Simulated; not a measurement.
## Al20Au7 (Au on 26 % of the Al sites, one arrangement): core-level shifts

What do XPS lines of Al20Au7 (Au on 26 % of the Al sites, one arrangement) look like, site by site? Spin–orbit coupling is left out of the bands throughout.

Method: DFT, PBEsol, plane-wave PAW, default files, scalar-relativistic.

### 1. Set-up

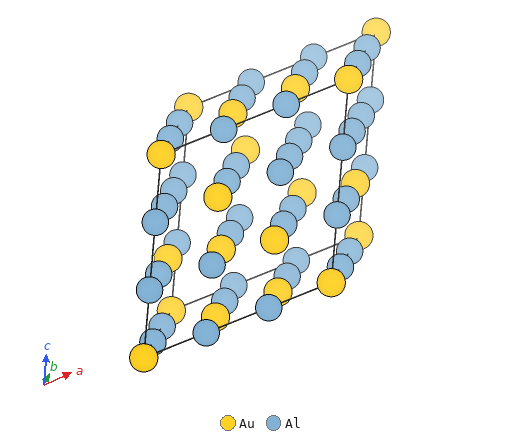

Start, viewed slightly off an axis; gold yellow, aluminium light blue. Some periodic images of atoms are drawn too.

### 2. Relaxing the atoms

Atoms near a foreign or missing neighbour move off the ideal sites, so they are relaxed first.

input.yaml

```yaml
crystal:
  lattice:
    - [0.0, 6.1059998121, 6.1059998121]
    - [6.1059998121, 0.0, 6.1059998121]
    - [6.1059998121, 6.1059998121, 0.0]
  atoms:
    - { symbol: Au, position: [0.0, 0.0, 0.0] }
    - { symbol: Al, position: [0.0, 0.0, 0.3333333333] }
    - { symbol: Al, position: [0.0, 0.0, 0.6666666667] }
    - { symbol: Al, position: [0.0, 0.3333333333, 0.0] }
    - { symbol: Al, position: [0.0, 0.3333333333, 0.3333333333] }
    - { symbol: Al, position: [0.0, 0.3333333333, 0.6666666667] }
    - { symbol: Al, position: [0.0, 0.6666666667, 0.0] }
    - { symbol: Au, position: [0.0, 0.6666666667, 0.3333333333] }
    - { symbol: Al, position: [0.0, 0.6666666667, 0.6666666667] }
    - { symbol: Al, position: [0.3333333333, 0.0, 0.0] }
    - { symbol: Al, position: [0.3333333333, 0.0, 0.3333333333] }
    - { symbol: Au, position: [0.3333333333, 0.0, 0.6666666667] }
    - { symbol: Au, position: [0.3333333333, 0.3333333333, 0.0] }
    - { symbol: Au, position: [0.3333333333, 0.3333333333, 0.3333333333] }
    - { symbol: Al, position: [0.3333333333, 0.3333333333, 0.6666666667] }
    - { symbol: Al, position: [0.3333333333, 0.6666666667, 0.0] }
    - { symbol: Al, position: [0.3333333333, 0.6666666667, 0.3333333333] }
    - { symbol: Al, position: [0.3333333333, 0.6666666667, 0.6666666667] }
    - { symbol: Al, position: [0.6666666667, 0.0, 0.0] }
    - { symbol: Au, position: [0.6666666667, 0.0, 0.3333333333] }
    - { symbol: Al, position: [0.6666666667, 0.0, 0.6666666667] }
    - { symbol: Au, position: [0.6666666667, 0.3333333333, 0.0] }
    - { symbol: Al, position: [0.6666666667, 0.3333333333, 0.3333333333] }
    - { symbol: Al, position: [0.6666666667, 0.3333333333, 0.6666666667] }
    - { symbol: Al, position: [0.6666666667, 0.6666666667, 0.0] }
    - { symbol: Al, position: [0.6666666667, 0.6666666667, 0.3333333333] }
    - { symbol: Al, position: [0.6666666667, 0.6666666667, 0.6666666667] }
kpoints:
  mp_grid: { grid: [4, 4, 4] }
scf:
  occupations: { method: fermi_dirac, width: 0.08 }
  n_extra_bands: 27
hamiltonian:
  xc: pbesol
  pseudopotentials: { kind: paw }
output:
  forces: true
relax:
  f_tol: 0.04
  max_steps: 35
  cell: {}
```

On the command line:

```bash
$ dft run input.yaml --threads 4 --pin off --max-ram 14336MiB --backend cpu --events-out ev --progress --plain --runs-dir out
```

Numbers of over 12 decimals in the logs are rounded to 6 here.

Log:

```text
scf.n_extra_bands = 27 over 97 filled bands (N_el = 193.0): the run solves 124 bands
Engine: dft, x86_64-unknown-linux-gnu
Pseudopotentials: kind: paw
Pseudopotential: Au, paw, valence charge 19, recommended cutoff 420 eV (normal), Au.paw
Pseudopotential: Al, paw, valence charge 3, recommended cutoff 420 eV (normal), Al.paw
Functional definition: PBEsol
  exchange = pbesol_x
  correlation = pbesol_c
Crystal: 27 atoms, lattice volume = 455.303 Å³
Basis set: ecut = 420 eV, 8873 PW (Γ), exchange–correlation on 120×120×120 points (8 copies of the dense FFT grid, shifted against one another)
Bands: 124, of which v1, the nominal top of the filled ones, is band 97 counted from 1 (96 counted from 0)
Symmetry: 1 space group operations
Space group: P1 (ITA 1), of the structure as read, at distance tolerance 7.7e-5 Å
k-points: 36 of 64 (time reversal used)
Non-local potential: Au, projectors of the file, l = 0: 3, l = 1: 2, l = 2: 2, l = 3: 1
Non-local potential: Al, projectors of the file, l = 0: 2, l = 1: 2, l = 2: 1
PAW form: soft (Blöchl's): semilocal exchange-correlation on the pseudo side does not see the compensation charge
PAW frozen core: Au, regenerated for the run's functional, and the local potential with it (the file was generated under x = pbe(κ = 0.804, μ = 0.219515), c = pbe(β = 0.066725))
PAW frozen core: Al, regenerated for the run's functional, and the local potential with it (the file was generated under x = pbe(κ = 0.804, μ = 0.219515), c = pbe(β = 0.066725))
PAW one-centre angular grid: Au, 590 points (default); XC on 64 Gauss nodes
PAW one-centre angular grid: Al, 110 points (default); XC on 64 Gauss nodes
Initial density: superposition of atomic densities (neutral atoms: chi_scale 0, normalization atom), corrected by the library's trained network
Initial wavefunctions: pseudopotential atomic-orbital guess
Functional: x = pbesol(κ = 0.804, μ = 0.123457), c = pbesol(β = 0.046)
SCF iter   1: F=—  HF=-101544.112677 eV  |F-HF|=—  |Δ(HF+E_count)|=         —  Δρ=2.68e-3  dr2=1.02e-1  ethr=1.77e-3  ⟨swp⟩=6.7  Hψ=18388  notcnv=0  defer=163
preconditioner: auto → Kerker (q_TF=auto, 2.365 Å⁻¹)  [metal: Δε(μ)=0.012 eV  Ē_g=7.355 eV  σ=0.080 eV  W_gap=0.04  n_scr=112 (ndim 8)  ℏωp=20.4 eV  f_vac=0.000  D(μ)=11.18/eV (n_scr^D=64)]
SCF iter   2: F=—  HF=-101544.114627 eV  |F-HF|=—  |Δ(HF+E_count)|=   1.95e-3  Δρ=1.89e-3  dr2=5.45e-2  ethr=5.26e-5  ⟨swp⟩=1.2  Hψ=5155  notcnv=0  defer=196
SCF iter   3: F=—  HF=-101544.104063 eV  |F-HF|=—  |Δ(HF+E_count)|=   1.06e-2  Δρ=6.43e-4  dr2=4.57e-3  ethr=2.83e-5  ⟨swp⟩=3.0  Hψ=6734  notcnv=0  defer=196
SCF iter   4: F=—  HF=-101544.103316 eV  |F-HF|=—  |Δ(HF+E_count)|=   7.47e-4  Δρ=2.77e-4  dr2=2.44e-4  ethr=2.37e-6  ⟨swp⟩=2.3  Hψ=6173  notcnv=0  defer=196
SCF iter   5: F=—  HF=-101544.103273 eV  |F-HF|=—  |Δ(HF+E_count)|=   4.24e-5  Δρ=5.71e-5  dr2=3.13e-5  ethr=1.26e-7  ⟨swp⟩=2.0  Hψ=6438  notcnv=0  defer=196
SCF iter   6: F=—  HF=-101544.104022 eV  |F-HF|=—  |Δ(HF+E_count)|=   7.49e-4  Δρ=1.99e-5  dr2=3.49e-6  ethr=1.62e-8  ⟨swp⟩=2.8  Hψ=7324  notcnv=0  defer=196
SCF iter   7: F=—  HF=-101544.104022 eV  |F-HF|=—  |Δ(HF+E_count)|=   6.32e-7  Δρ=8.10e-6  dr2=4.57e-7  ethr=1.81e-9  ⟨swp⟩=2.7  Hψ=7410  notcnv=0  defer=196
SCF iter   8: F=-101544.104022 eV  HF=-101544.104022 eV  |F-HF|=1.43e-8  |Δ(HF+E_count)|=   1.29e-7  Δρ=1.22e-6  dr2=1.88e-8  ethr=5.18e-11  ⟨swp⟩=4.0  Hψ=13610  notcnv=0
SCF 1 converged in 8 iterations: F = -101544.104022 eV  dr2 = 1.88e-8
  greatest PAW one-centre occupation: 1.001 electrons in one spin orbital (limit 2), on the Au atom at site 12 (counted from 0), in its partial waves of l = 0
relax step   1: F+E_penalty+E_count = -101544.10402171 eV  Δ(F+E_penalty+E_count) = +0.000e0 eV  max|allowed force component| = 1.012e0 eV/Å  Δτ_max = 0.0000 Å  P = -4.210 GPa  Ω = 455.303 Å³  (8 SCF iters, dr2 threshold 1.00e-7 eV, accepted)
Crystal: 27 atoms, lattice volume = 423.453 Å³
Basis set: ecut = 420 eV, 8263 PW (Γ), exchange–correlation on 120×120×120 points (8 copies of the dense FFT grid, shifted against one another)
Initial density: handed on by an earlier stage of this run
Initial wavefunctions: those handed on with the density
iter 1 solved again at ethr=1.86e-3 eV; its pass at ethr=3.10e-3 eV (dr2=3.59e0 eV) is discarded
SCF iter   1: F=—  HF=-101545.544677 eV  |F-HF|=—  |Δ(HF+E_count)|=         —  Δρ=1.89e-2  dr2=3.59e0  ethr=1.86e-3  ⟨swp⟩=3.9  Hψ=22870  notcnv=0
preconditioner: auto → Kerker (q_TF=auto, 2.393 Å⁻¹)  [metal: Δε(μ)=0.024 eV  Ē_g=7.647 eV  σ=0.080 eV  W_gap=0.07  n_scr=112 (ndim 8)  ℏωp=21.1 eV  f_vac=0.000  D(μ)=7.87/eV (n_scr^D=56)]
SCF iter   2: F=—  HF=-101544.962520 eV  |F-HF|=—  |Δ(HF+E_count)|=   5.82e-1  Δρ=8.09e-3  dr2=6.35e-1  ethr=1.86e-3  ⟨swp⟩=2.3  Hψ=5884  notcnv=0  defer=43
SCF iter   3: F=—  HF=-101544.847729 eV  |F-HF|=—  |Δ(HF+E_count)|=   1.15e-1  Δρ=2.62e-3  dr2=8.90e-2  ethr=3.29e-4  ⟨swp⟩=1.3  Hψ=5315  notcnv=0  defer=67
SCF iter   4: F=—  HF=-101544.832819 eV  |F-HF|=—  |Δ(HF+E_count)|=   1.49e-2  Δρ=5.45e-4  dr2=2.69e-3  ethr=4.61e-5  ⟨swp⟩=2.8  Hψ=7681  notcnv=0  defer=67
SCF iter   5: F=—  HF=-101544.832749 eV  |F-HF|=—  |Δ(HF+E_count)|=   7.05e-5  Δρ=2.17e-4  dr2=3.22e-4  ethr=1.39e-6  ⟨swp⟩=2.0  Hψ=6346  notcnv=0  defer=117
SCF iter   6: F=—  HF=-101544.832690 eV  |F-HF|=—  |Δ(HF+E_count)|=   5.87e-5  Δρ=6.18e-5  dr2=2.64e-5  ethr=1.67e-7  ⟨swp⟩=2.0  Hψ=7386  notcnv=0  defer=181
SCF iter   7: F=-101544.832685 eV  HF=-101544.832686 eV  |F-HF|=8.85e-7  |Δ(HF+E_count)|=   4.23e-6  Δρ=1.32e-5  dr2=1.27e-6  ethr=1.40e-9  ⟨swp⟩=4.0  Hψ=14022  notcnv=0
SCF 2 converged in 7 iterations: F = -101544.832685 eV  dr2 = 1.27e-6
relax step   2: F+E_penalty+E_count = -101544.83268507 eV  Δ(F+E_penalty+E_count) = -7.287e-1 eV  max|allowed force component| = 4.381e-1 eV/Å  Δτ_max = 0.1965 Å  P = +3.487 GPa  Ω = 423.453 Å³  energy of the carried Pulay correction = +1.209e-2 eV  (7 SCF iters, dr2 threshold 2.70e-6 eV, accepted)
Crystal: 27 atoms, lattice volume = 435.048 Å³
Basis set: ecut = 420 eV, 8479 PW (Γ), exchange–correlation on 120×120×120 points (8 copies of the dense FFT grid, shifted against one another)
iter 1 solved again at ethr=3.98e-4 eV; its pass at ethr=3.10e-3 eV (dr2=7.68e-1 eV) is discarded
SCF iter   1: F=—  HF=-101545.347973 eV  |F-HF|=—  |Δ(HF+E_count)|=         —  Δρ=8.00e-3  dr2=7.83e-1  ethr=3.98e-4  ⟨swp⟩=5.4  Hψ=19811  notcnv=0  defer=5
preconditioner: auto → Kerker (q_TF=auto, 2.383 Å⁻¹)  [metal: Δε(μ)=0.013 eV  Ē_g=7.777 eV  σ=0.080 eV  W_gap=0.04  n_scr=112 (ndim 8)  ℏωp=20.8 eV  f_vac=0.000  D(μ)=7.85/eV (n_scr^D=56)]
[...]
relax step   8: F+E_penalty+E_count = -101545.40100296 eV  Δ(F+E_penalty+E_count) = -2.040e-4 eV  max|allowed force component| = 3.211e-3 eV/Å  Δτ_max = 0.0064 Å  P = -0.005 GPa  Ω = 443.253 Å³  energy of the carried Pulay correction = +4.472e-3 eV  (6 SCF iters, dr2 threshold 8.60e-9 eV, accepted)
relax step   9: F+E_penalty+E_count = -101545.40435801 eV  Δ(F+E_penalty+E_count) = -3.355e-3 eV  max|allowed force component| = 3.101e-3 eV/Å  Δτ_max = 0.0000 Å  P = -0.003 GPa  Ω = 443.253 Å³  stress off target by 5.06e-2 GPa  SCF on the basis re-selected at this cell (its energy is not comparable with the rows above)  (5 SCF iters)
relax step  10: F+E_penalty+E_count = -101545.40448452 eV  Δ(F+E_penalty+E_count) = -1.265e-4 eV  max|allowed force component| = 2.164e-3 eV/Å  Δτ_max = 0.0025 Å  P = +0.005 GPa  Ω = 443.372 Å³  energy of the carried Pulay correction = -2.157e-5 eV  (6 SCF iters, dr2 threshold 6.40e-9 eV, accepted)
iter 1 solved again at ethr=3.55e-7 eV; its pass at ethr=3.10e-3 eV (dr2=6.84e-4 eV) is discarded
SCF iter   1: F=—  HF=-101545.404453 eV  |F-HF|=—  |Δ(HF+E_count)|=         —  Δρ=3.81e-5  dr2=1.38e-7  ethr=3.55e-7  ⟨swp⟩=3.1  Hψ=30094  notcnv=0
eigensolver tolerance schedule: the retry pair's looser diagonalisation over-reported the residual by 4966.92 of it (diagonalisation noise at 1.32 of the residual, at the tolerance the schedule requests for it); recorded, not acted on — ethr = c·dr2/N_el stays at c = 1.0e-1
preconditioner: auto → Kerker (q_TF=auto, 2.375 Å⁻¹)  [metal: Δε(μ)=0.015 eV  Ē_g=7.640 eV  σ=0.080 eV  W_gap=0.05  n_scr=94 (ndim 8)  ℏωp=20.6 eV  f_vac=0.000  D(μ)=6.75/eV (n_scr^D=28)]
SCF iter   2: F=—  HF=-101545.404500 eV  |F-HF|=—  |Δ(HF+E_count)|=   4.67e-5  Δρ=1.93e-5  dr2=3.74e-8  ethr=7.14e-11  ⟨swp⟩=3.2  Hψ=9047  notcnv=0
SCF iter   3: F=—  HF=-101545.404499 eV  |F-HF|=—  |Δ(HF+E_count)|=   9.02e-7  Δρ=1.13e-6  dr2=3.92e-9  ethr=1.94e-11  ⟨swp⟩=2.0  Hψ=6624  notcnv=0
SCF iter   4: F=-101545.404499 eV  HF=-101545.404499 eV  |F-HF|=2.04e-10  |Δ(HF+E_count)|=   2.20e-9  Δρ=2.21e-7  dr2=2.28e-10  ethr=1.00e-12  ⟨swp⟩=2.3  Hψ=16439  notcnv=0
SCF 11 converged in 4 iterations: F = -101545.404499 eV  dr2 = 2.28e-10
relax step  11: F+E_penalty+E_count = -101545.40449906 eV  Δ(F+E_penalty+E_count) = -1.454e-5 eV  max|allowed force component| = 2.169e-3 eV/Å  Δτ_max = 0.0000 Å  P = +0.005 GPa  Ω = 443.372 Å³  stress off target by 1.77e-2 GPa  SCF on the basis re-selected at this cell (its energy is not comparable with the rows above)  (4 SCF iters)
basis re-selected at this cell: Δ(F+E_penalty+E_count) = -1.454e-5 eV, ΔP = +0.000 GPa vs the last step (what re-selecting the basis moved, of the pressure what is left beyond the Pulay correction that the steps carried, after the strain that the cell walked since its last selection, with what the two solves' SCF thresholds leave and, on support functions, any second-order correction that the steps lacked; it is no m [...]
SCF converged after 4 iterations
Free energy (F): -101545.404499 eV
Harris-Foulkes:  -101545.404499 eV  (|F-HF|=2.04e-10)
Internal energy: -101545.258744 eV  (E = F + TS)
E sigma→0 (E₀):  -101545.331622 eV
Entropy (-TS):   -0.145755 eV (-5.398 meV/atom)
Fermi energy:    11.763018 eV
--- Per-component energies (eV) ---
  E_band       = -2372.920931
  E_kinetic    = 4695.984592
  E_local      = -24840.430922  (includes V_loc(G=0)·N_el)
  E_nonlocal   = 727.990732
  E_hartree    = 11084.520838
  E_xc         = -2384.900512
  E_vxc        = -2520.056858  (∫ρ·V_xc dr)
  E_paw        = -76044.484358  (= ΣΔE_a)
  E_vpaw       = -2605.462002  (= ΣTr[D̂ρ^β])
  E_aug_tail   = 0.009520  (compensation charges beyond the density's cutoff)
  E_ewald      = -14786.497770
  E_core_change = 2.549134  (= ΣΔE_core)
  E_smearing   = -0.145755  (= −TS)
  E_closure    = 0.000000  (closes the sum)
  Σ components = -101545.404499   (vs F -101545.404499, Δ=0.00e0)
--- Forces (eV/Å), atoms counted from 1 ---
  atom   1  Au    -0.00086771    -0.00034469    -0.00127249
  atom   2  Al     0.00012062     0.00022669     0.00054336
  atom   3  Al    -0.00132043    -0.00073510     0.00012279
  atom   4  Al    -0.00044400     0.00041523     0.00019113
  atom   5  Al    -0.00130664    -0.00000341     0.00124942
  atom   6  Al     0.00034263     0.00047921     0.00048194
  atom   7  Al    -0.00032690     0.00030192    -0.00216846
  atom   8  Au     0.00070684    -0.00098364     0.00066407
  atom   9  Al    -0.00049396    -0.00072529     0.00022385
  atom  10  Al     0.00088983     0.00007061     0.00080455
  atom  11  Al    -0.00062177    -0.00069941     0.00042432
  atom  12  Au    -0.00009384    -0.00057333     0.00098661
  atom  13  Au    -0.00001432     0.00075983    -0.00051709
  atom  14  Au     0.00054987     0.00021334    -0.00034373
  atom  15  Al     0.00120967     0.00129272    -0.00080755
  atom  16  Al    -0.00039923    -0.00005094    -0.00009480
  atom  17  Al     0.00035067    -0.00040385     0.00085545
  atom  18  Al    -0.00023163     0.00067894     0.00011705
  atom  19  Al     0.00052395    -0.00086275    -0.00125674
  atom  20  Au     0.00025497     0.00187066    -0.00041190
  atom  21  Al     0.00046265     0.00032282    -0.00003609
  atom  22  Au    -0.00044198    -0.00064648    -0.00065727
  atom  23  Al    -0.00042798    -0.00105411     0.00097861
  atom  24  Al     0.00080396     0.00011679    -0.00046948
  atom  25  Al     0.00015279     0.00086046    -0.00011254
  atom  26  Al     0.00004161    -0.00008029     0.00042066
  atom  27  Al     0.00058158    -0.00044472     0.00008623
  max |Σ_I F_I| component: 1.93e-6 eV/Å
--- Stress (GPa, compression-positive) ---
        0.004011      -0.010003      -0.011257
       -0.010003       0.002636      -0.007254
       -0.011257      -0.007254       0.008270
  P = ⅓ Tr σ = 0.0050 GPa (0.050 kbar)
--- Relaxed structure (9 steps of the walk, 9 accepted, 2 SCFs on fresh bases) ---
  F+E_penalty+E_count = -101545.40449906 eV   max|allowed force component| = 2.169e-3 eV/Å   (the final SCF, on the basis selected at the relaxed cell)
  cell:  # Å, volume = 443.3717 Å³
    - [-0.562657, 5.852471, 5.840998]
    - [5.796979, -0.480923, 5.759264]
    - [5.810133, 5.783891, -0.494077]
  atoms:
    - { symbol: Au, position: [0.00420772, 0.00945534, -0.010149] }
    - { symbol: Al, position: [-0.00600266, -0.00567402, 0.328323] }
    - { symbol: Al, position: [0.00980731, -0.00173405, 0.664928] }
    - { symbol: Al, position: [0.000256455, 0.337331, -0.00464336] }
    - { symbol: Al, position: [-0.00127526, 0.328225, 0.332903] }
    - { symbol: Al, position: [0.00239419, 0.333618, 0.663815] }
    - { symbol: Al, position: [-0.00243928, 0.675223, 0.010314] }
    - { symbol: Au, position: [-0.014095, 0.653564, 0.356570] }
    - { symbol: Al, position: [-0.00181348, 0.673596, 0.670347] }
    - { symbol: Al, position: [0.333874, -0.010630, 0.00849139] }
    - { symbol: Al, position: [0.333738, 0.010732, 0.339328] }
    - { symbol: Au, position: [0.351751, -0.039808, 0.691017] }
    - { symbol: Au, position: [0.322889, 0.330195, -0.00712825] }
    - { symbol: Au, position: [0.322777, 0.338912, 0.347449] }
    - { symbol: Al, position: [0.337676, 0.314593, 0.668735] }
    - { symbol: Al, position: [0.343591, 0.637539, 0.016806] }
    - { symbol: Al, position: [0.323123, 0.670463, 0.340215] }
    - { symbol: Al, position: [0.330292, 0.657351, 0.670121] }
    - { symbol: Al, position: [0.665380, 0.027967, -6.705706358794972e-5] }
    - { symbol: Au, position: [0.663825, -0.00559967, 0.337291] }
    - { symbol: Al, position: [0.670625, 0.00107871, 0.668117] }
    - { symbol: Au, position: [0.678542, 0.373748, -0.042170] }
    - { symbol: Al, position: [0.660114, 0.331223, 0.315421] }
    - { symbol: Al, position: [0.661334, 0.338252, 0.655261] }
    - { symbol: Al, position: [0.675544, 0.682180, -0.00670828] }
    - { symbol: Al, position: [0.664951, 0.662651, 0.331079] }
    - { symbol: Al, position: [0.668936, 0.675550, 0.654332] }
```

Elapsed: 12 min, on 4 threads of Intel Xeon at 2.50GHz (Skylake/Cascade Lake), shared host; peak memory 2.3 GiB.

Relaxation path:

| step | energy less that of the first step (eV) | largest force component (eV/Å) | pressure (GPa) | volume (Å³) |
| --- | --- | --- | --- | --- |
| 1 | 0.0000 | 1.0118 | -4.21 | 455.30 |
| 2 | -0.7287 | 0.4381 | 3.49 | 423.45 |
| 3 | -1.0859 | 0.2181 | 0.46 | 435.05 |
| 4 | -1.1703 | 0.2346 | 0.93 | 439.23 |
| 5 | -1.2797 | 0.0677 | -0.15 | 443.73 |
| 6 | -1.2908 | 0.0321 | 0.03 | 442.75 |
| 7 | -1.2968 | 0.0139 | -0.03 | 443.27 |
| 8 | -1.2970 | 0.0032 | -0.01 | 443.25 |
| 9* | -1.3003 | 0.0031 | 0.00 | 443.25 |
| 10 | -1.3005 | 0.0022 | 0.00 | 443.37 |
| 11* | -1.3005 | 0.0022 | 0.00 | 443.37 |

Relaxation steps marked * repeat the geometry before them on a plane-wave basis chosen anew for their cell, so energy and pressure can jump there.

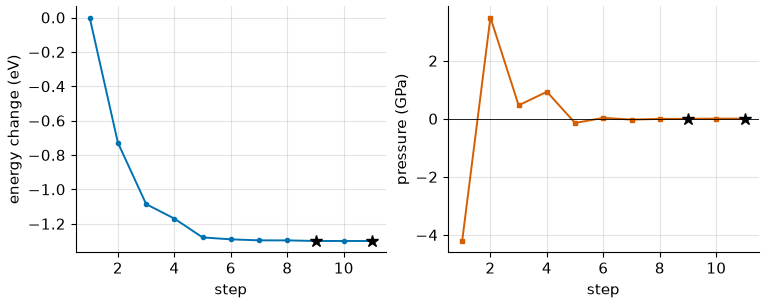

Energy and pressure along the relaxation. Stars mark steps on a basis chosen anew.

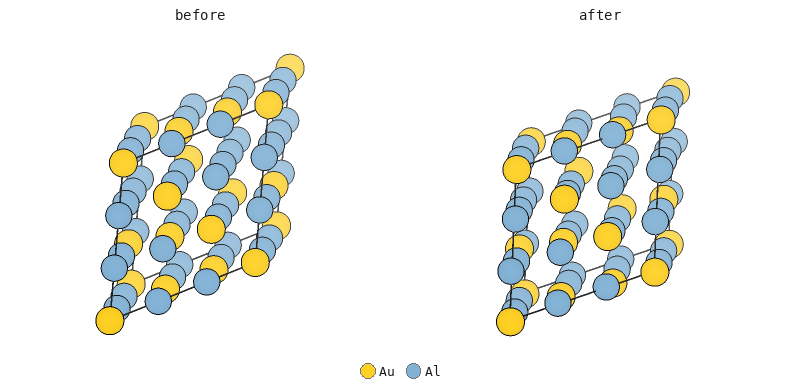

The structure before and after the relaxation, drawn at the same scale.

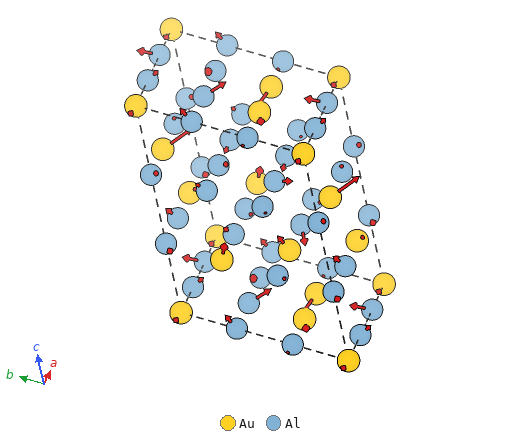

Displacements in the relaxation, exaggerated, measured against the changing cell; the longest in the cell stands for 0.38 Å. Some periodic images of atoms are drawn too.

```
     cell as run  before  after   change
           a (Å)   8.635  8.288   -4.0 %
           b (Å)   8.635  8.186   -5.2 %
           c (Å)   8.635  8.213   -4.9 %
           α (°)   60.00  65.34   +8.9 %
           β (°)   60.00  65.99  +10.0 %
           γ (°)   60.00  66.03  +10.0 %
volume (Å³/atom)   16.86  16.42   -2.6 %
```

The atoms that moved most (Å, as changes of fractional coordinates times the final cell):

```csv
atom,dx,dy,dz,length
Au22,-0.017,-0.194,0.323,0.377
Au12,-0.100,0.268,-0.134,0.315
Al19,0.162,-0.021,0.154,0.225
Al16,-0.077,0.171,-0.116,0.221
Au8,0.067,0.058,-0.169,0.191
Al23,-0.113,-0.141,-0.042,0.185
Al25,0.046,0.006,0.145,0.152
Al15,-0.099,0.046,-0.084,0.138
```

This step gave:

```yaml
free_energy: -101545.4045 eV
energy_at_zero_smearing: -101545.3316 eV
smearing_term_ts: 0.1458 eV
fermi_energy: 11.76 eV
symmetry_operations: 1
pressure: 0.004972 GPa
```

The relaxation ends with a largest force component of 0.0022 eV/Å and a pressure of 0.00 GPa.

(Part 1 of 3 ends here.)

[Logs are printed without paths, hosts, clocks, repeated set-up lines and the standing remarks that a program may print on its own settings, such as how far it seeks lower states.]

[Hosts, paths, dates, database ids (printed as entryN), source tags and the programs' standing remarks are cut or masked in the printed files.]

[Maps of the electrostatic potential energy from the program leave out the sawtooth potential of an applied field or a dipole correction, so their vacuum need not be flat; work functions include it.]
